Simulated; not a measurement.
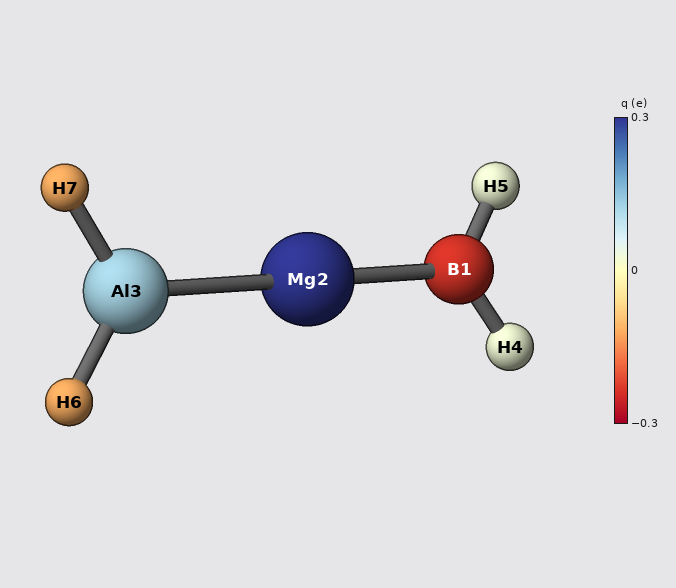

Atoms are coloured by their Mulliken charges. The geometry was computed by an optimisation with PBE0-D4/def2-TZVP. No frequency run is at hand to confirm it as a minimum. Level of theory: RKS PBE0-D4/def2-TZVP.

Q: Which atom carries the highest charge (most positive or least negative)?

A: Mg2 (0.30 e).

Q: And the lowest?

A: B1 (−0.23 e).

List the Mulliken charges.

```tsv
atom	value (e)
B1	−0.23
Mg2	0.30
Al3	0.12
H4	0.02
H5	0.02
H6	−0.12
H7	−0.12
```

Mulliken values depend strongly on the basis set and can even reverse the polarity of a bond.

Run time: the PBE0-D4/def2-TZVP relaxation behind this (7 atoms in its input) needed 9.5 s of wall time on 2 threads of AMD EPYC 9R45. The host was shared, so the time is rough. The program was a development build.
